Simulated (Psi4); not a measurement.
**SiHBr: single-point calculation**

The run: single-point calculation of SiHBr, SMILES [SiH]Br. Method and program: TPSSh/def2-TZVP, RKS (Psi4 1.11).

The geometry comes from this level: PBE0-D4/def2-TZVP.

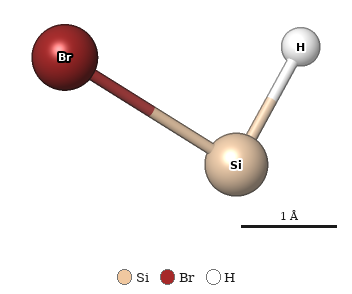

The structure as given in the input (ball-and-stick view, seen at a tilt).

### Key numbers

- outcome: converged
- total energy: −2864.173649 hartree
- basis functions: 91
- HOMO: −6.46 eV
- LUMO: −3.50 eV
- dipole moment: 0.94 D
- hardware: 1 thread of INTEL XEON PLATINUM @ 2.30GHz (Emerald Rapids), 24 GiB of memory available, shared host
- wall time: 4.2 s
- peak memory: 0.6 GiB

### Input (calc.in)
```
memory 1600 mb

molecule geom {
  0 1
  Si    -0.624700     0.521900    -0.296100
  Br     1.340900     0.401500     0.781400
  H     -0.727100    -0.988300    -0.498600
  symmetry c1
}

set basis def2-TZVP
set scf_type df
set guess sad

E = energy("tpssh")
```

Command:
```bash
psi4 calc.in calc.out -n 1
```

### What the program printed
```
Psi4 1.11 release

   => Loading Basis Set <=

    Name: DEF2-TZVP
    Role: ORBITAL
    Keyword: BASIS

         ---------------------------------------------------------
                                   SCF
                              RKS Reference
                        1 Threads,   1525 MiB Core
         ---------------------------------------------------------

  ==> Geometry <==

    Molecular point group: c1
    Full point group: Cs

    Geometry (in Angstrom), charge = 0, multiplicity = 1:

       Center              X                  Y                   Z               Mass
    ------------   -----------------  -----------------  -----------------  -----------------
         SI          -1.637665429502     0.102527195503     0.000000000000    27.976926534650
         BR           0.603871161667    -0.018301114301    -0.000000000000    78.918337600000
         H           -1.825379143224    -1.413045175478     0.000000000000     1.007825032230

  Running in c1 symmetry.

  Rotational constants: A =      7.49640  B =      0.15718  C =      0.15395 [cm^-1]
  Rotational constants: A = 224736.45740  B =   4712.01731  C =   4615.25002 [MHz]
  Nuclear repulsion =  126.973584171130398

  Charge       = 0
  Multiplicity = 1
  Electrons    = 50
  Nalpha       = 25
  Nbeta        = 25

  ==> Algorithm <==

  SCF Algorithm Type is DF.
  DIIS enabled.
  MOM disabled.
  Fractional occupation disabled.
  Guess Type is SAD.
  Energy threshold   = 1.00e-06
  Density threshold  = 1.00e-06
  Integral threshold = 1.00e-12

  ==> Primary Basis <==

  Basis Set: DEF2-TZVP
    Blend: DEF2-TZVP
    Number of shells: 33
    Number of basis functions: 91
    Number of Cartesian functions: 103
    Spherical Harmonics?: true
    Max angular momentum: 3

  ==> DFT Potential <==

   => LibXC <=

    Version 7.1.2

   => Composite Functional: TPSSH <=

    TPSSh Hyb-GGA Exchange-Correlation Functional

    Deriv               =              1
    GGA                 =           TRUE
    Meta                =           TRUE

    Exchange Hybrid     =           TRUE
    MP2 Hybrid          =          FALSE

   => Exchange Functionals <=

    0.9000   Tao, Perdew, Staroverov & Scuseria

   => Exact (HF) Exchange <=

    0.1000               HF

   => Correlation Functionals <=

    1.0000   Tao, Perdew, Staroverov & Scuseria

   => LibXC Density Thresholds  <==

    XC_HYB_MGGA_XC_TPSSH:  1.00E-15

   => Molecular Quadrature <=

    Radial Scheme          =       TREUTLER
    Pruning Scheme         =           NONE
    Nuclear Scheme         =       TREUTLER

    Blocking Scheme        =         OCTREE
    BS radius alpha        =              1
    Pruning alpha          =              1
    Radial Points          =             75
    Spherical Points       =            302
    Total Points           =          64298
    Total Blocks           =            551
    Max Points             =            256
    Max Functions          =             90
    Weights Tolerance      =       1.00E-15

   => Loading Basis Set <=

    Name: (DEF2-TZVP AUX)
    Role: JKFIT
    Keyword: DF_BASIS_SCF

  ==> Integral Setup <==

  DFHelper Memory: AOs need 0.028 GiB; user supplied 0.777 GiB.
  SCF_SUBTYPE=INCORE selected. In-core MEM_DF algorithm will be used.
  Using in-core AOs.

  ==> MemDFJK: Density-Fitted J/K Matrices <==

    J tasked:                   Yes
    K tasked:                   Yes
    wK tasked:                   No
    Memory [MiB]:               795
    Algorithm:                 Core
    Schwarz Cutoff:           1E-12
    Mask sparsity (%):       1.4008
    Fitting Condition:        1E-10

   => Auxiliary Basis Set <=

  Basis Set: (DEF2-TZVP AUX)
    Blend: DEF2-UNIVERSAL-JKFIT
    Number of shells: 104
    Number of basis functions: 412
    Number of Cartesian functions: 546
    Spherical Harmonics?: true
    Max angular momentum: 5

  Cached 100.0% of DFT collocation blocks in 0.340 [GiB].

  Minimum eigenvalue in the overlap matrix is 5.8277378923E-03.
  Reciprocal condition number of the overlap matrix is 1.3380310584E-03.
    Using symmetric orthogonalization.

  ==> Pre-Iterations <==

  SCF Guess: Superposition of Atomic Densities via on-the-fly atomic UHF (no occupation information).

   -------------------------
    Irrep   Nso     Nmo
   -------------------------
     A         91      91
   -------------------------
    Total      91      91
   -------------------------

  ==> Iterations <==

                           Total Energy        Delta E     RMS |[F,P]|

   @DF-RKS iter SAD: -2862.48155330921736   -2.86248e+03   0.00000e+00
   @DF-RKS iter   1: -2863.81427709944410   -1.33272e+00   1.72124e-02 DIIS/ADIIS
   @DF-RKS iter   2: -2863.55654143142692    2.57736e-01   1.90464e-02 DIIS/ADIIS
   @DF-RKS iter   3: -2864.12082325420033   -5.64282e-01   2.78299e-03 DIIS/ADIIS
   @DF-RKS iter   4: -2864.17031852561240   -4.94953e-02   8.03359e-04 DIIS/ADIIS
   @DF-RKS iter   5: -2864.17338714416928   -3.06862e-03   2.27115e-04 DIIS/ADIIS
   @DF-RKS iter   6: -2864.17364685478833   -2.59711e-04   1.89260e-05 DIIS
   @DF-RKS iter   7: -2864.17364887962867   -2.02484e-06   7.43623e-06 DIIS
   @DF-RKS iter   8: -2864.17364917871828   -2.99090e-07   1.82582e-06 DIIS
   @DF-RKS iter   9: -2864.17364919862575   -1.99075e-08   3.12148e-07 DIIS
  Energy and wave function converged.

  ==> Post-Iterations <==

   Electrons on quadrature grid:
      Ntotal   =   50.0000012947 ; deviation = 1.295e-06

    Orbital Energies [Eh]
    ---------------------

    Doubly Occupied:

       1A   -482.560429     2A    -66.036859     3A    -62.275344
       4A    -56.060347     5A    -56.059477     6A    -56.058143
       7A     -8.622428     8A     -6.439837     9A     -6.436958
      10A     -6.432931    11A     -5.261524    12A     -3.613319
      13A     -3.608314    14A     -3.602627    15A     -2.564769
      16A     -2.564239    17A     -2.561191    18A     -2.558868
      19A     -2.558336    20A     -0.760493    21A     -0.488304
      22A     -0.352266    23A     -0.313283    24A     -0.305688
      25A     -0.237353

    Virtual:

      26A     -0.128628    27A     -0.025349    28A      0.035054
      29A      0.125241    30A      0.147527    31A      0.153761
      32A      0.166076    33A      0.170584    34A      0.179198
      35A      0.201579    36A      0.203493    37A      0.264116
      38A      0.264314    39A      0.292078    40A      0.310976
      41A      0.321563    42A      0.384880    43A      0.448808
      44A      0.468248    45A      0.472903    46A      0.535251
      47A      0.900275    48A      0.906381    49A      0.917486
      50A      0.921926    51A      0.930323    52A      0.936875
      53A      0.951473    54A      0.981329    55A      0.986032
      56A      1.091320    57A      1.106866    58A      1.125545
      59A      1.157601    60A      1.216463    61A      1.300752
      62A      1.331025    63A      1.331428    64A      1.350962
      65A      1.386110    66A      1.415714    67A      1.510318
      68A      1.512141    69A      1.549096    70A      1.573416
      71A      1.574920    72A      1.591724    73A      1.598276
      74A      1.784378    75A      1.819877    76A      1.881961
      77A      1.906280    78A      2.045757    79A      2.096908
      80A      2.315840    81A      2.768278    82A      3.992771
      83A      3.995282    84A      4.045966    85A      4.059211
      86A      4.151225    87A      5.961691    88A      6.062994
      89A      6.120859    90A      7.367123    91A      9.811816

    Final Occupation by Irrep:
              A
    DOCC [    25 ]
    NA   [    25 ]
    NB   [    25 ]

  @DF-RKS Final Energy: -2864.17364919862575

   => Energetics <=

    Nuclear Repulsion Energy =            126.9735841711303976
    One-Electron Energy =               -4236.8563385697971171
    Two-Electron Energy =                1347.1730188645569797
    DFT Exchange-Correlation Energy =    -101.4639136645166673
    Empirical Dispersion Energy =           0.0000000000000000
    VV10 Nonlocal Energy =                  0.0000000000000000
    Total Energy =                      -2864.1736491986257533

Computation Completed

Properties will be evaluated at   0.000000,   0.000000,   0.000000 [a0]

Properties computed using the SCF density matrix

 Multipole Moments:

 ------------------------------------------------------------------------------------
     Multipole            Electronic (a.u.)      Nuclear  (a.u.)        Total (a.u.)
 ------------------------------------------------------------------------------------

 L = 1.  Multiply by 2.5417464519 to convert [e a0] to [Debye]
 Dipole X            :          6.4748279           -6.8355258           -0.3606979
 Dipole Y            :          1.0843056           -1.1682352           -0.0839296
 Dipole Z            :         -0.0000000            0.0000000           -0.0000000
 Magnitude           :                                                    0.3703338

 ------------------------------------------------------------------------------------

	total time  =          4 seconds =       0.07 minutes

    Psi4 run time: 0:00:03.38
```

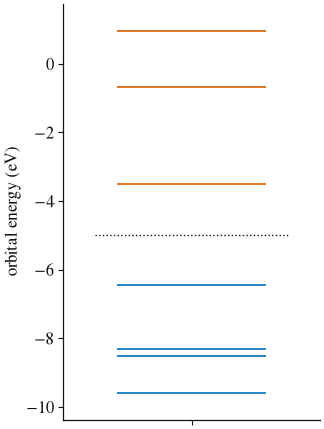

Orbital energies near the frontier; the dotted line parts filled from empty levels, and levels within 0.02 eV of each other stand side by side. Highest filled −6.46 eV, lowest empty −3.50 eV, 2.96 eV apart.
